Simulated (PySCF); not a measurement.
# C$_{7}$H$_{10}$F (doublet): what the fields show

Input

```
{"job": {"kind": "epr", "basis": "pcH-1"}, "charge": 0, "multiplicity": 2}
C      2.538854     0.111084     0.345324
C      1.182649    -0.011420     0.160829
C      0.593541    -1.219661    -0.158347
C     -0.861584    -1.416270    -0.392900
C     -1.695022    -0.236620     0.099153
C     -1.029475     1.056008    -0.348276
F     -1.836054     2.134776    -0.022583
C      0.321279     1.217580     0.333083
H      2.986857     1.056743     0.588324
H      3.192422    -0.737089     0.255565
H      1.225400    -2.085879    -0.286898
H     -1.194420    -2.338628     0.093040
H     -1.029216    -1.558904    -1.469406
H     -2.711183    -0.289530    -0.294317
H     -1.750965    -0.242913     1.189358
H     -0.926521     1.081336    -1.441161
H      0.836555     2.094834    -0.062139
H      0.148123     1.390871     1.399693
```

Launched as:

```sh
OMP_NUM_THREADS=1 python probes_run.py task.json out
```

Geometry: GFN2-xTB.

All numbers below come from UKS B3LYP, pcH-1 on C F H, non-relativistic, mean-field spin-orbit, GIAO (PySCF 2.14.0, density-fitted response routines).

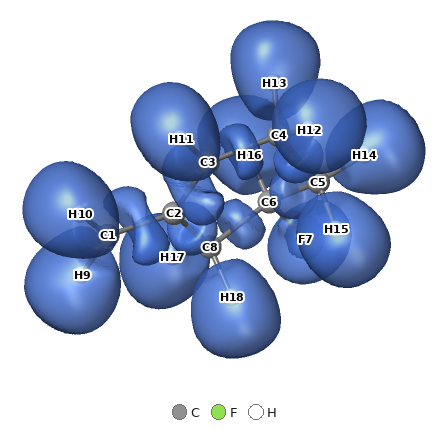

Figure 1. Isosurface of the ELF at 0.75 (blue), seen at an oblique angle. Core shells and regions of very low density are left out.

> Describe the localisation domains.

At this value the surface marks out seven regions between bonded C–C atoms (shared pairs), ten regions around hydrogen nuclei and one region on F in which the atom's valence shell and bonds are merged.


C–C (1.37 Å): the ELF peaks at about 0.95 between the atoms: localised, covalent bonding. C–F (1.39 Å): the ELF peaks at about 0.85 between the atoms; a shared but strongly polarised pair.

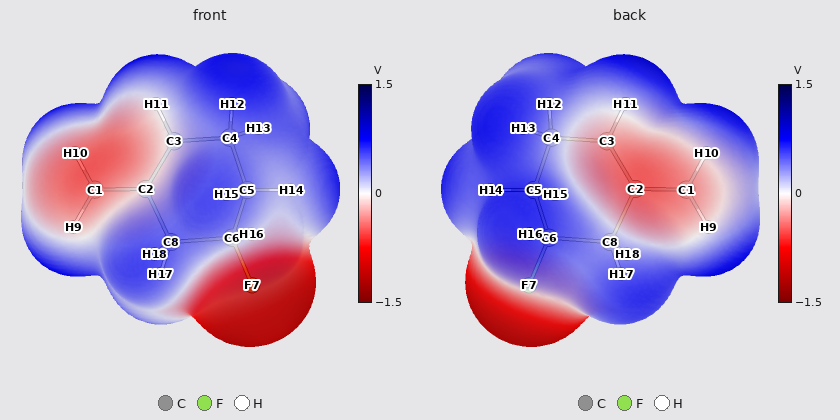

Figure 2. The molecular electrostatic potential painted on the density surface at 0.002 e/bohr³, seen from the front and from behind; red is negative and blue positive.

> Where is the surface potential most negative and most positive?

The most negative region (about −1.2 V) lies over F7, the most positive (about +0.8 V) over H9, H10 and H11.

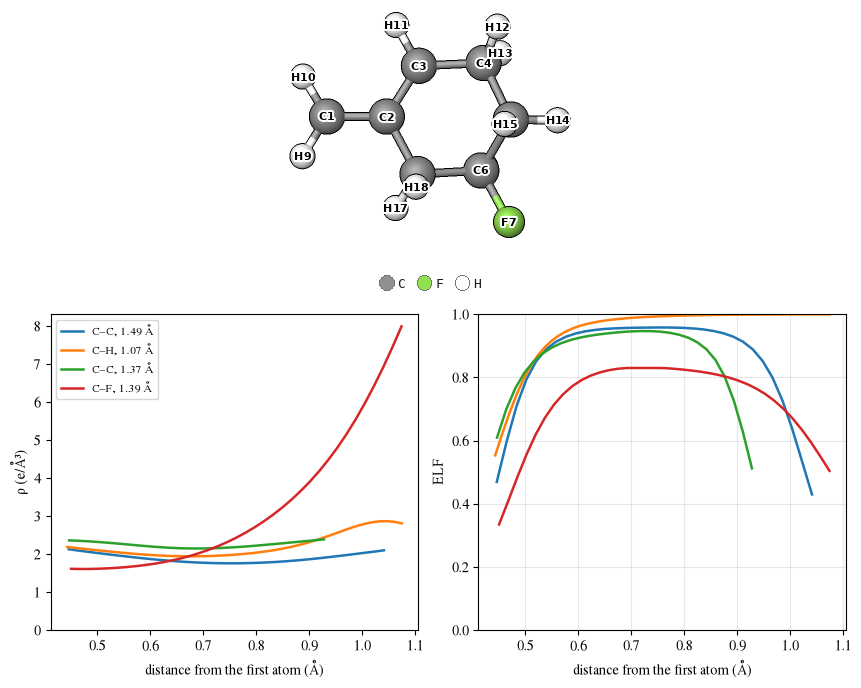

Figure 3. Electron density and electron localisation function along straight lines between neighbouring atoms. The curves leave out the atomic cores. The structure is drawn too.

> Compare the contacts.

C–C (1.49 Å): ρ is about 1.8 e/Å³ halfway; the ELF peaks at about 0.95 between the atoms; a shared electron pair.
C–H (1.07 Å): ρ is about 2 e/Å³ halfway; the ELF climbs to about 1 towards the hydrogen, as it does in any bond to H: an ordinary covalent bond to hydrogen.
C–C (1.37 Å): the density is about 2.1 e/Å³ at the midpoint; the ELF peaks at about 0.95 between the atoms (localised, covalent bonding).
C–F (1.39 Å): ρ at the midpoint is about 2 e/Å³, with its minimum of 1.6 e/Å³ about 0.5 Å from C; the ELF peaks at about 0.85 between the atoms (a shared but strongly polarised pair).

Cost: the PySCF run behind this (18 atoms in its input) took 72 s of wall time on one thread of Arm Neoverse V2, with a peak memory of 0.97 GiB. The host was shared with other jobs, which can slow a run.
